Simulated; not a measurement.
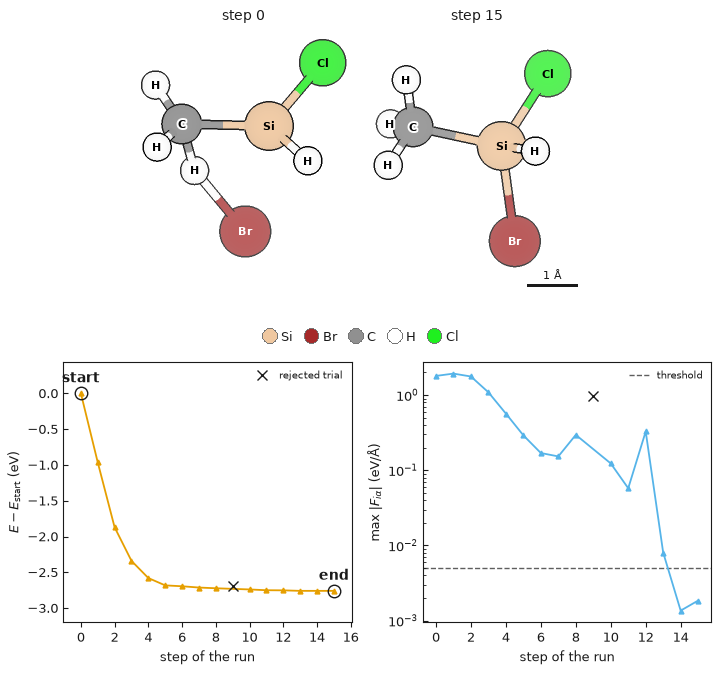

First and last geometry of a relaxation of CH4BrClSi (started from a transition state, displaced along its imaginary mode), with the history of the run. The picture is a ball-and-stick view, seen at a tilt.

All numbers below come from RKS PBE0-D4/def2-TZVP. Set-up: force threshold 0.005 eV/Å; at most 200 steps.

Q: What do the curves and the structures tell?

A: It converged. After 14 accepted moves (15 points after the start) the energy has fallen by 2.759 eV. The largest force component goes from 1.8 to 0.0019 eV/Å. The line search rejected the trial step at point 9 of the run, counted from 0. An H atom moves most after the best rigid fit: 1.25 Å. By element the largest moves are H 1.25 Å, Br 0.93 Å, Si 0.50 Å, Cl 0.38 Å, C 0.16 Å. Some distances before and after: Br–H 1.907 → 3.483 Å, Br–Si 2.878 → 2.216 Å, H–Si 1.954 → 2.453 Å, C–H 1.293 → 1.092 Å. New bonds form, among them: Br–Si (2.88 → 2.22 Å). Among the angles between lasting bonds that change: Si–C–H 77.3° → 110.5°, C–Si–Cl 121.9° → 109.8°, Si–C–H 121.0° → 109.9°.

Cost: a run of the PBE0-D4/def2-TZVP calculation behind this (8 atoms in its input) needed 46 s of wall time on 4 threads of Intel Xeon Platinum 8488C. Launch command: `dft run in.yaml --threads 4 --pin off --events-out ev --progress --plain --max-ram 9574MiB`. The host was shared with other jobs. The program was a development build.
